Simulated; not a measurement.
Two G0W0 runs on CF/CF/CF (chair multilayer).

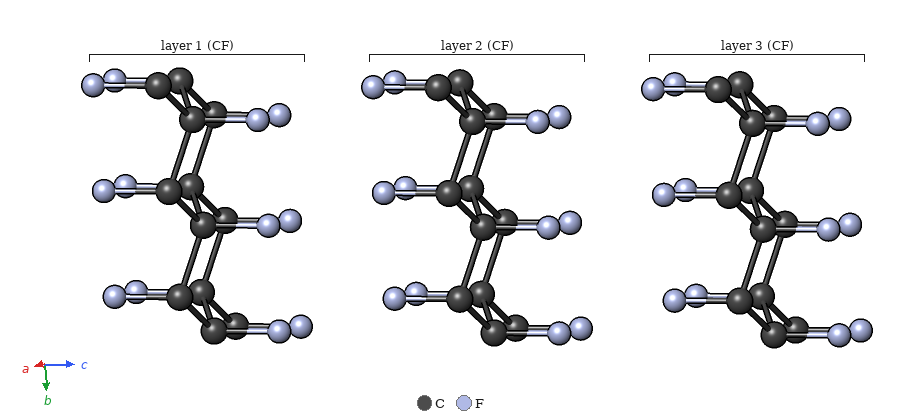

The structure (carbon dark grey, fluorine light blue). 2×3×1 cells are drawn.

The cell holds 12 atoms: 6 C and 6 F. Cell: a = 2.577 Å, b = 2.577 Å, c = 53.100 Å, α = 90.0°, β = 90.0°, γ = 120.0°. Regions: layer 1 (CF), 4 atoms (2 C and 2 F); layer 2 (CF), 4 atoms (2 C and 2 F); layer 3 (CF), 4 atoms (2 C and 2 F). Vacuum lies along c.

```xyz
12
Lattice="2.5774 0.0000 0.0000 -1.2887 2.2321 0.0000 0.0000 0.0000 53.1000" Properties=species:S:1:pos:R:3
C     0.0000    1.4880   20.9357
C     1.2887    0.7440   20.4425
F     0.0000    1.4880   22.2989
F     1.2887    0.7440   19.0790
C     0.0000    1.4880   26.7965
C     1.2887    0.7440   26.3035
F     0.0000    1.4880   28.1597
F     1.2887    0.7440   24.9403
C     0.0000    1.4880   32.6575
C     1.2887    0.7440   32.1643
F     0.0000    1.4880   34.0210
F     1.2887    0.7440   30.8011
```

The structure was relaxed with PBEsol-D3(BJ). The runs that relaxed it are not among those shown.

The first (start PBEsol, 6×6×1 mesh, 245 empty bands, screening to 50 eV, PAW set soft_1 files; 8 threads of Arm Neoverse V1, shared host) gave, on its mesh: starting gap 2.90 eV, G0W0 gap 6.10 eV, mean of 1 + 4πα/V (set by the cell height) 1.55, 44 s.

The second gave: starting gap 2.90 eV, G0W0 gap 6.48 eV, mean of 1 + 4πα/V (set by the cell height) 1.55, 21 s.

Q: What was changed in the input? Choose among start, files, mesh, bands and cutoff, frequency model or another key.

Changed: empty bands from 245 to 102 and screening cutoff (eV) from 50.0 to 28. The starting gap stayed, which rules out the functional and points to the GW step. Other changes could give like numbers; this is the one that was made.

Limits: not at the basis limit; coarse mesh for a sheet.

[Paths, hosts, dates, memory and timing lines, banners, echoed tables and standing remarks are left out of the program output.]

[Logs are printed without paths, hosts, clocks, repeated set-up lines and the standing remarks that a program may print on its own settings, such as how far it seeks lower states.]

[Runs of the session that timed out or met a known fault of the program may be left out.]

[Cells called generated may have been cut or substituted from an entry of the Crystallography Open Database or the Materials Project.]

[Hosts, paths, dates, database ids (printed as entryN), source tags and the programs' standing remarks are cut or masked in the printed files.]
